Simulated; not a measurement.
# Molecular dynamics, with input and output: CH4O2Si (part 3 of 3)

Continued. System: CH4O2Si. Method: RKS B3LYP/def2-SVP. It belongs to a series of runs on one base structure; here: dynamics from the highest image of the converged band.

Geometry of the input (Å):
```
O  -1.2583  1.1704  -0.6507
Si 0.0075  0.6166  0.2524
C  0.2464  -1.1143  0.8093
O  1.1862  -0.2255  -0.6611
H  -1.6760  0.5678  -1.2783
H  0.4466  1.7787  1.0422
H  -0.4169  -1.8438  0.3059
H  1.4644  -0.9498  0.1803
```

The program's output, continued:
```
md step   199: t =    99.50 fs  T =  2611.5 K  F+E_penalty+E_count = -13067.11695341 eV  E_kin = 2.025387 eV  conserved = -13065.09156669 eV  (26 SCF iters)
these checks for a lower state are left out or cut short: starts, cluster_reference, orbital_swaps, neighbouring_geometries, increment
835 factors; integrals over basis functions are off by at most 6.6e-4 eV
mean field -13067.23404606 eV, -480.2119939034 hartree, gradient 4.1e-5 eV, S^2 0.000000; 0 other end points of the search recorded, 0 dependent functions left out
the calculation of the forces begins
reference -13067.23424848 eV, -480.2120013423 hartree; 20, 20 occupied and 60, 60 virtual orbitals, 835 factors
835 factors; integrals over basis functions are off by at most 6.6e-4 eV
mean field evaluation 1216: about -13067.2340 eV, gradient 8.6e-4 eV
mean field -13067.23404606 eV, -480.2119939034 hartree, gradient 4.1e-5 eV, S^2 0.000000; 1 other end points of the search recorded, 0 dependent functions left out
the calculation of the forces begins
reference -13067.23424848 eV, -480.2120013423 hartree; 20, 20 occupied and 60, 60 virtual orbitals, 835 factors
md step   200: t =   100.00 fs  T =  2759.9 K  F+E_penalty+E_count = -13067.23404606 eV  E_kin = 2.140466 eV  conserved = -13065.09357992 eV  (26 SCF iters)
```

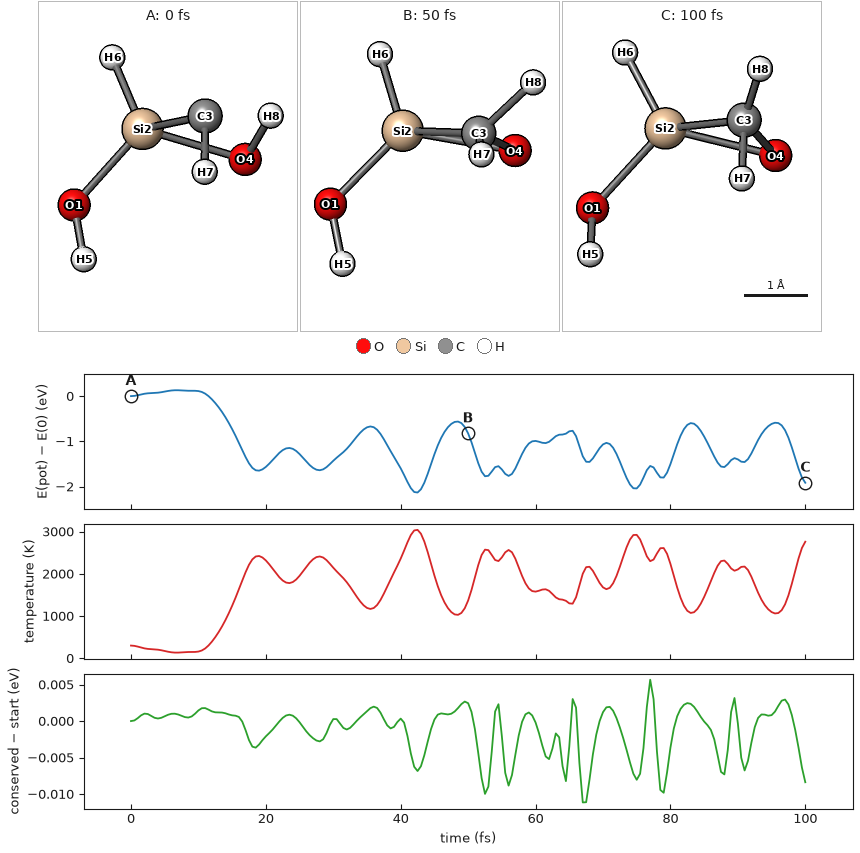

*Frames of the molecular dynamics (ball-and-stick, seen at a tilt) above the curves, on which the letters mark them.*

The trajectory kept here has 201 frames over 100 fs. The temperature starts at 300 K, ranges from 134 to 3040 K and averages 1922 K over the second half. The potential energy ends 1.916 eV below its first value. The conserved quantity stays within 0.017 eV. After an unweighted best fit of the last frame on the first, the root-mean-square displacement is 0.58 Å, and H8 has moved furthest (1.27 Å).

```
Total energy: -13067.23424848 eV, -480.2120013423 hartree
Atom 0 at    -1.370881     1.237616    -0.658169 Å, force     0.872105    -1.527210     0.811230 eV/Å
Atom 1 at    -0.009356     0.658788     0.254422 Å, force    -0.410258    -0.797063    -1.871902 eV/Å
Atom 2 at     0.496464    -1.056716     0.591435 Å, force    -2.818534    -0.546393    -1.954898 eV/Å
Atom 3 at     1.204924    -0.372032    -0.592162 Å, force    -0.728620     1.464033     2.598318 eV/Å
Atom 4 at    -2.000832     0.558324    -1.011858 Å, force     0.925668     0.736941     0.339336 eV/Å
Atom 5 at     0.236553     1.714923     1.245996 Å, force     0.421112     0.251274    -0.297258 eV/Å
Atom 6 at    -0.201463    -1.748593     0.055608 Å, force     0.199898    -0.026049     0.591080 eV/Å
Atom 7 at     0.764896    -1.575393     1.525298 Å, force     1.538630     0.444467    -0.215906 eV/Å
Dipole moment:    -0.434135    -0.115916     0.284680 e Å
```

Trajectory as extended XYZ (Å, eV, eV/Å), 12 of the 201 frames kept, from step=0 to step=200:
```
8
Properties=species:S:1:pos:R:3:forces:R:3 step=0 time_fs=0.0 energy=-13065.31787 temperature=300.0
O    -1.2583    1.1704   -0.6507   -0.0064   0.0138   0.0022
Si    0.0075    0.6166    0.2524   -0.0004  -0.0123   0.0038
C     0.2464   -1.1143    0.8093    0.0081   0.0066  -0.0018
O     1.1862   -0.2255   -0.6611    0.0042  -0.0006  -0.0051
H    -1.6760    0.5678   -1.2783    0.0025  -0.0085  -0.0038
H     0.4466    1.7787    1.0422    0.0006   0.0009   0.0014
H    -0.4169   -1.8438    0.3059   -0.0049   0.0005  -0.0003
H     1.4644   -0.9498    0.1803   -0.0038  -0.0004   0.0036
8
Properties=species:S:1:pos:R:3:forces:R:3 step=18 time_fs=9.0 energy=-13065.19936 temperature=148.0
O    -1.2677    1.1705   -0.6430   -0.0050   0.2493   0.3689
Si    0.0149    0.6250    0.2325    0.4084  -0.7363   0.1038
C     0.2533   -1.1839    0.8492    0.5172   2.1087  -1.1386
O     1.1908   -0.1988   -0.6598   -0.3780  -0.0964   0.3655
H    -1.7108    0.6527   -1.3103   -0.1832  -0.3947  -0.3587
H     0.4173    1.8246    0.9525    0.1663   0.1779   0.3307
H    -0.5105   -1.7170    0.2740   -0.1166  -0.7942  -0.0760
H     1.4116   -1.0383    0.2720   -0.4091  -0.5145   0.4044
8
Properties=species:S:1:pos:R:3:forces:R:3 step=36 time_fs=18.0 energy=-13066.90462 temperature=2341.4
O    -1.2887    1.1685   -0.6324    0.4138   0.2712   1.3321
Si    0.0361    0.6230    0.2147    0.6377   0.9431  -0.0745
C     0.2634   -1.1508    0.7984    1.1902   0.3691  -2.0888
O     1.1688   -0.1697   -0.6474   -1.1639  -0.9078   0.5277
H    -1.6854    0.6601   -1.3253   -0.3020  -0.6423  -0.7243
H     0.4322    1.8372    1.0099   -0.2473  -0.5557  -0.0453
H    -0.4248   -1.9058    0.3843   -0.1512   0.1539  -0.2690
H     1.2563   -1.6376    0.8553   -0.3772   0.3686   1.3422
8
Properties=species:S:1:pos:R:3:forces:R:3 step=55 time_fs=27.5 energy=-13066.94549 temperature=2395.2
O    -1.3107    1.1553   -0.5976    0.8650   0.9324   1.2973
Si    0.0583    0.6412    0.2004   -2.8067   0.3601   1.5127
C     0.3501   -1.1268    0.6737   -1.9003   0.7235   0.5983
O     1.1158   -0.1981   -0.6198    2.3076  -2.8223   0.2345
H    -1.5655    0.6009   -1.3106   -0.5352  -0.8818  -1.2255
H     0.3734    1.6870    1.1675    0.2062   0.3742   0.0470
H    -0.2661   -1.9218    0.2298    0.2640   0.2976  -0.7219
H     0.5752   -1.5471    1.7332    1.5993   1.0164  -1.7424
8
Properties=species:S:1:pos:R:3:forces:R:3 step=73 time_fs=36.5 energy=-13066.06115 temperature=1260.7
O    -1.3200    1.1455   -0.5624   -0.1900   1.6521   0.4276
Si    0.0217    0.6721    0.2158    0.2295  -1.0180  -0.7755
C     0.3894   -1.0926    0.5483   -0.1195   2.7558   0.5003
O     1.1465   -0.3302   -0.5657    0.6416   1.6351   1.2872
H    -1.4975    0.5815   -1.2906   -0.6238  -0.8535  -1.3657
H     0.4019    1.6483    1.2546    0.0884   0.0882  -0.2254
H    -0.0807   -1.7803   -0.1463   -0.8609  -1.2356   1.6646
H     0.5052   -0.6474    1.6478    0.8347  -3.0240  -1.5132
8
Properties=species:S:1:pos:R:3:forces:R:3 step=91 time_fs=45.5 energy=-13066.40740 temperature=1706.0
O    -1.3521    1.1669   -0.5658    0.1685   1.3458   0.4660
Si   -0.0172    0.6833    0.2210    1.2836   0.8484   0.5599
C     0.3737   -0.9794    0.4064    2.2097  -6.2272   6.9882
O     1.2161   -0.4039   -0.4798   -0.3873   2.4411  -3.2911
H    -1.6085    0.6484   -1.3056   -0.6168  -0.8071  -1.2057
H     0.5037    1.7067    1.1715   -0.2460  -0.0335  -0.5334
H    -0.1208   -2.0172    0.4838    0.0774   1.1850  -1.8495
H     1.2324   -1.3632    1.3504   -2.4891   1.2475  -1.1344
8
Properties=species:S:1:pos:R:3:forces:R:3 step=109 time_fs=54.5 energy=-13066.86764 temperature=2301.2
O    -1.3965    1.2123   -0.6020    1.5919   0.3339   1.5102
Si   -0.0228    0.6921    0.2269    1.4519  -2.2730  -1.1574
C     0.4531   -1.1072    0.5461   -5.9662   2.6974  -5.2202
O     1.2529   -0.3697   -0.5030   -2.8956   1.0179   0.7937
H    -1.8181    0.7347   -1.2963   -0.4538  -0.8375  -0.8455
H     0.5159    1.8779    0.8730    0.0141   0.2228   0.2419
H    -0.4159   -1.9522    0.2016    1.8996   2.1700   0.0496
H     1.0546   -1.6731    1.0361    4.3581  -3.3315   4.6278
8
Properties=species:S:1:pos:R:3:forces:R:3 step=127 time_fs=63.5 energy=-13066.17102 temperature=1397.2
O    -1.3984    1.2442   -0.6184    1.8862  -0.4351   1.3647
Si    0.0097    0.6604    0.2102   -0.4072  -0.1019  -0.5951
C     0.4666   -1.2373    0.6278    2.6088   6.1742   2.5796
O     1.1778   -0.2822   -0.5144    0.6045   0.1754   0.8838
H    -1.9340    0.7068   -1.1903   -0.3771  -0.6631  -0.4343
H     0.4656    2.0095    0.6500    0.0913  -0.5093   0.5063
H    -0.0787   -1.4585   -0.1328   -4.3779  -4.5744  -3.7486
H     1.0378   -1.7328    1.4218   -0.0287  -0.0658  -0.5563
8
Properties=species:S:1:pos:R:3:forces:R:3 step=145 time_fs=72.5 energy=-13066.76648 temperature=2166.7
O    -1.3394    1.2324   -0.5984    0.8423  -0.4076   0.5534
Si    0.0213    0.6248    0.1821   -3.8162   3.1149   1.9403
C     0.4195   -1.1451    0.5638    0.2575  -3.1801   1.3595
O     1.1298   -0.2189   -0.4850    3.4763  -3.9811  -1.2972
H    -1.9298    0.5898   -0.9907   -0.3458  -0.2984  -0.3183
H     0.4874    1.8913    0.8208   -0.0657  -0.4499   0.2753
H    -0.0282   -2.1676    0.0755    0.7091   2.7833   0.6321
H     1.0271   -1.7118    1.6051   -1.0575   2.4190  -3.1451
8
Properties=species:S:1:pos:R:3:forces:R:3 step=164 time_fs=82.0 energy=-13066.04855 temperature=1245.0
O    -1.2713    1.1916   -0.5723   -3.1973   1.0581  -1.8892
Si   -0.0378    0.6429    0.1988    3.3249  -1.4586   1.2787
C     0.3279   -1.0633    0.4643    4.3616  -0.9728   4.2222
O     1.2098   -0.3026   -0.5115   -1.5837   0.2976  -1.9377
H    -1.9193    0.5186   -0.8404    0.1310   0.4115  -0.1464
H     0.4737    1.5464    1.2208   -0.1178   0.5707   0.0019
H     0.0890   -2.2210    0.5192    0.5127   2.3799  -0.8782
H     1.3002   -0.7444    1.3370   -3.4314  -2.2864  -0.6513
8
Properties=species:S:1:pos:R:3:forces:R:3 step=182 time_fs=91.0 energy=-13066.77606 temperature=2171.5
O    -1.3151    1.2021   -0.6129   -0.6475  -0.0333  -0.2248
Si   -0.0317    0.6441    0.2457    0.1446   1.3055  -1.6787
C     0.4189   -0.9661    0.5199   -1.3088  -5.1893  -1.7239
O     1.2361   -0.3837   -0.5999   -1.0342   2.1835   2.6633
H    -1.9930    0.5411   -0.8763    0.7145   0.5493   0.1330
H     0.3228    1.4499    1.4640    0.0303   0.3323  -0.8669
H     0.0292   -1.9854    0.1466    0.1348   1.4567   0.8435
H     0.6072   -0.9783    1.5801    1.9664  -0.6048   0.8545
8
Properties=species:S:1:pos:R:3:forces:R:3 step=200 time_fs=100.0 energy=-13067.23405 temperature=2759.9
O    -1.3709    1.2376   -0.6582    0.8721  -1.5272   0.8112
Si   -0.0094    0.6588    0.2544   -0.4103  -0.7971  -1.8719
C     0.4965   -1.0567    0.5914   -2.8185  -0.5464  -1.9549
O     1.2049   -0.3720   -0.5922   -0.7286   1.4640   2.5983
H    -2.0008    0.5583   -1.0119    0.9257   0.7369   0.3393
H     0.2366    1.7149    1.2460    0.4211   0.2513  -0.2973
H    -0.2015   -1.7486    0.0556    0.1999  -0.0260   0.5911
H     0.7649   -1.5754    1.5253    1.5386   0.4445  -0.2159
```

The B3LYP/def2-SVP dynamics run behind this (8 atoms in its input) took 8.1 min of wall time on one thread of Arm Neoverse V1, with a peak memory of 0.14 GiB. Launch command: `dft run input.yaml --threads 1 --pin off --max-ram 2048MiB --backend cpu --events-out ev --progress --plain --runs-dir out`. The host was shared, so the time is rough. The program was a development build.
